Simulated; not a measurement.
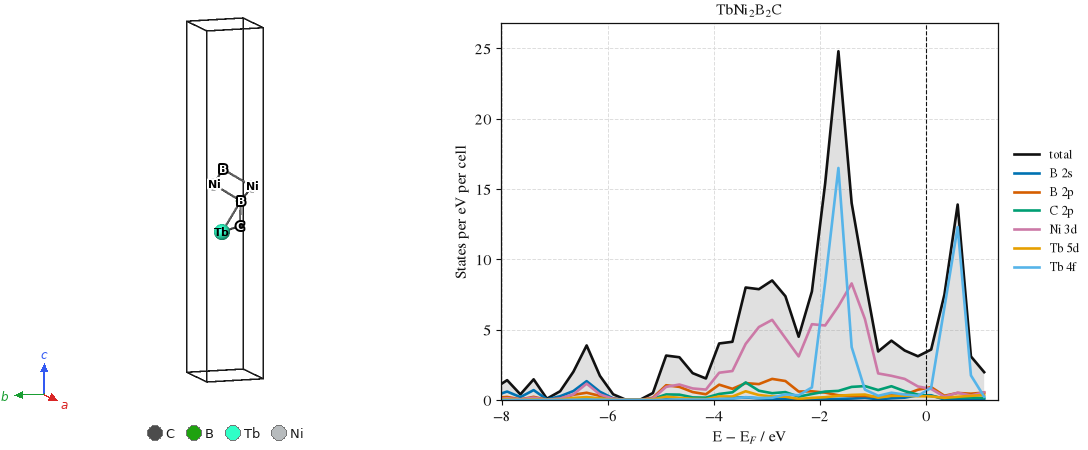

Figure made from data computed with an electronic-structure code.

Density of states, beside the structure. Energies are counted from the Fermi level. The partial curves are projected on Löwdin-orthogonalised atomic shells.

Input of the run:

```
crystal:
  lattice:
    - [3.545805, 0.0, 0.0]
    - [-0.042865, -3.463998, 0.0]
    - [0.0, 0.0, 20.71442959]
  atoms:
    - { symbol: C, position: [0.077221, 0.08868, 0.41034198] }
    - { symbol: B, position: [0.557824, 0.556811, 0.58965802] }
    - { symbol: B, position: [0.059087, 0.0618, 0.48141226] }
    - { symbol: Tb, position: [0.576185, 0.581213, 0.41156657] }
    - { symbol: Ni, position: [0.565973, 0.040534, 0.53644963] }
    - { symbol: Ni, position: [0.092353, 0.556728, 0.53375144] }
kpoints:
  mp_grid: { grid: [5, 5, 1], shift: [0.5, 0.0, 0.0] }
magnetization:
  spin_polarized: false
scf:
  occupations: { method: fermi_dirac, width: 0.0511 }
  lower_state_search: "off"
  max_iter: 200
hamiltonian:
  pseudopotentials: { kind: paw }
  xc: r2scan
efield:
  axis: 3
  dipole_correction: true
  amplitude: -0.262
basis:
  ecutwfc: 500
  fft_grid_basis: typed
output:
  forces: true
  stress: true
  eigenvalues: true
  bader: true
  populations: true
  elf: true
  write_potential: true
  volumetric_format: npy
  dos:
    e_range: [-12, 8]
    de: 0.05
    projected: { site_lists: { B: [B], C: [C], Ni: [Ni], Tb: [Tb] } }
    method: { smearing: { sigma: 0.1, scheme: gaussian } }
  write_potential_components: true
checkpoint:
  read: saved_state
```

**Metal or insulator, and how many states lie at the Fermi level?**

It is a metal. The density of states at the Fermi level isn't well fixed here: it changes fast, and within 0.3 eV it runs from 3.1 to 6.7 per eV and cell.

**Where is the tallest peak in the window, and which states make it?**

The tallest peak in the window is at −1.7 eV; by projected weight it is Tb 4f (65 %) and Ni 3d (25 %).

The open f shell carries no moment in this run, so this isn't likely the ground state. This magnetic state lies 979 meV an atom above the lowest one found. The atoms aren't at rest in this cell (largest force 2.8 eV/Å), so the relaxed material can differ. Spin-orbit coupling is left out, which matters for Tb.

The run behind this (6 atoms in its input) took 18 min (wall time) on one thread (processor not recorded). The program was a development build.
